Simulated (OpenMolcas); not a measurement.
**Multiconfigurational calculation, with input and output: Tm²⁺ complex**

Tm²⁺ with 6 ligands (Cl; octahedron, 2.94 Å), neutralised by 6 outer point charges of +0.67 e, whose field is part of the energies. Computed at this level: state-averaged SS-CASPT2, IPEA shift 0.25, imaginary shift 0.1 hartree, closed shells 5s 5p of the metal and the valence shells of the ligands correlated, active space 13 electrons in the shell 4f, basis ANO-RCC-VDZP on the metal and ANO-RCC-VDZP on the ligands, DKH2 scalar Hamiltonian, spin-orbit coupling by RASSI with atomic mean-field integrals (OpenMolcas).

## The input
```
&GATEWAY
Coord
7

Tm 0.0 0.0 0.0
Cl 2.940000 0.000000 0.000000
Cl 0.000000 2.940000 0.000000
Cl -2.940000 0.000000 0.000000
Cl 0.000000 -2.940000 0.000000
Cl 0.000000 0.000000 2.940000
Cl 0.000000 0.000000 -2.940000
Basis=Tm.ANO-RCC-VDZP,Cl.ANO-RCC-VDZP
Group=XYZ
NoMove
AngMom=0.0 0.0 0.0
AMFI
RICD
XField
3 Angstrom 0
5.740000 0.000000 0.000000 0.666667
0.000000 5.740000 0.000000 0.666667
0.000000 0.000000 5.740000 0.666667
&SEWARD
&RASSCF
FileOrb=start.orb
Symmetry=2
Spin=2
nActEl=13 0 0
Inactive=42 39
Ras2=0 7
CIRoot=7 7 1
SDav=7
CIMx=300
Iter=150 100
PrWF=0.3
OrbListing=Nothing
MaxOrb=0
LevShft=1.0
>>> COPY $Project.JobIph JOB001
&RASSI
NrOfJobIphs=1 7
1 2 3 4 5 6 7
IphNames
JOB001
EJob
SpinOrbit
DIPRint=1.0
SOCoupling=1000.0
Subsets=2
Property=9
'ANGMOM' 1 'ANGMOM' 2 'ANGMOM' 3 'MLTPL  1' 1 'MLTPL  1' 2 'MLTPL  1' 3
'AMFI' 1 'AMFI' 2 'AMFI' 3
SOProperty=3
'ANGMOM' 1 'ANGMOM' 2 'ANGMOM' 3
>>> COPY JOB001 $Project.JobIph
&CASPT2
Multistate=7 1 2 3 4 5 6 7
NoMult
Frozen=29 24
IPEA=0.25
Imaginary=0.1
MaxIter=60
WThr=0.0 0.3 0.05
PrWF=0.5
NoMix
```

The file start.orb holds starting orbitals from an earlier step. A driver script formed the levels outside the program, from RASSI's spin-orbit matrix and the CASPT2 energies (for multi-state variants, the effective Hamiltonian), averaged over the components of each term or state. The log and the time are those of the CASPT2 step.

Hardware: 1 thread of AMD EPYC (Zen 5), 16 GiB of memory available, shared host.

Command:
```bash
OMP_NUM_THREADS=1 MOLCAS_MEM=2457 MOLCAS_PROJECT=a pymolcas a.inp > a.log  # once for each step of the input, in one work folder
```

## Output (extracts)
```
--- CASPT2 ---
Orbital specifications:
      -----------------------

      Symmetry species                           1   2
                                                ag  au
      Frozen orbitals                           29  24
      Inactive orbitals                         13  15
      Active orbitals                            0   7
      Secondary orbitals                        48  40
      Deleted orbitals                           0   0
      Number of basis functions                 90  86
Type of calculation                        SS-CASPT2
      Fock operator                              state-specific
      IPEA shift                                 0.25
      Real shift                                 0.00
      Imaginary shift                            0.10
      The input orbitals will be transformed to quasi-canonical
Reference energy:      -16321.8521854969
      E2 (Non-variational):      -1.9739744957
      Shift correction:          -0.0021728539
      E2 (Variational):          -1.9761473497
      Total energy:          -16323.8283328465
      Residual norm:              0.0000002067
      Reference weight:           0.63756
      Contributions to the CASPT2 correlation energy
      Active & Virtual Only:         -0.5657973994
      One Inactive Excited:          -0.3267517672
      Two Inactive Excited:          -1.0814253292
Reference energy:      -16321.8521854968
      E2 (Non-variational):      -1.9739757225
      Shift correction:          -0.0021728350
      E2 (Variational):          -1.9761485575
      Total energy:          -16323.8283340543
      Residual norm:              0.0000002071
      Reference weight:           0.63756
      Contributions to the CASPT2 correlation energy
      Active & Virtual Only:         -0.5657980046
      One Inactive Excited:          -0.3267556885
      Two Inactive Excited:          -1.0814220294
::    CASPT2 Root  1     Total energy: -16323.82833285
::    CASPT2 Root  2     Total energy: -16323.82833405
::    CASPT2 Root  3     Total energy: -16323.82833109
::    CASPT2 Root  4     Total energy: -16323.82801105
::    CASPT2 Root  5     Total energy: -16323.82804317
::    CASPT2 Root  6     Total energy: -16323.82795567
::    CASPT2 Root  7     Total energy: -16323.82735755
```

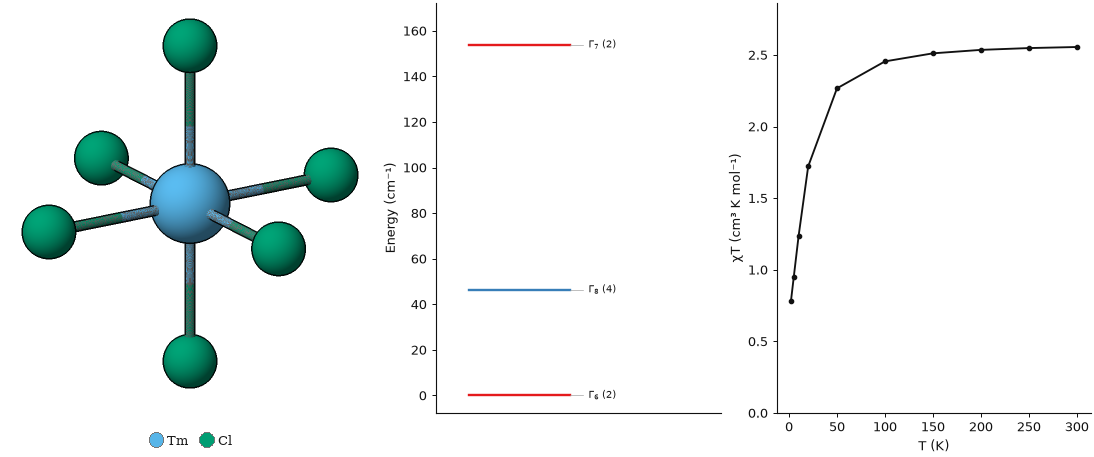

Tm²⁺ (4f¹³) with 6 ligands, Cl⁻, at 2.94 Å (arrangement: octahedron, Oh), neutralised by outer point charges of +0.67 e, and its levels and susceptibility. Labels give the representation in O, Td, D4 or D3 as the site allows (double group for half-integer spin) where it could be assigned and, in brackets, the degeneracy; spin-free states, where drawn, share the zero of the spin-orbit levels. Powder susceptibility by Van Vleck's formula. The ground level is Γ₆, a Kramers doublet, 100 % from states of spin multiplicity 2. Its principal g values are 2.66, 2.66 and 2.66, isotropic. The next level lies at 46 cm⁻¹ (Γ₈). The lowest J multiplet spreads over 154 cm⁻¹. χT is 0.780 cm³ K mol⁻¹ at 2 K and 2.56 at 300 K, an effective moment of 4.52 μB.

## Key numbers

```
                                 quantity                 value
                                  outcome             converged
      energy of the lowest spin-free term  −16323.82833 hartree
    energy of the lowest spin-orbit level  −16323.84556 hartree
                CASPT2 correlation energy       −1.9761 hartree
largest spread among components of a term             19.2 cm⁻¹
                  lowest reference weight                 0.638
                                wall time                  20 s
                              peak memory               0.6 GiB
```

## Remarks

Caveats: distances are set from ionic radii, not optimised.
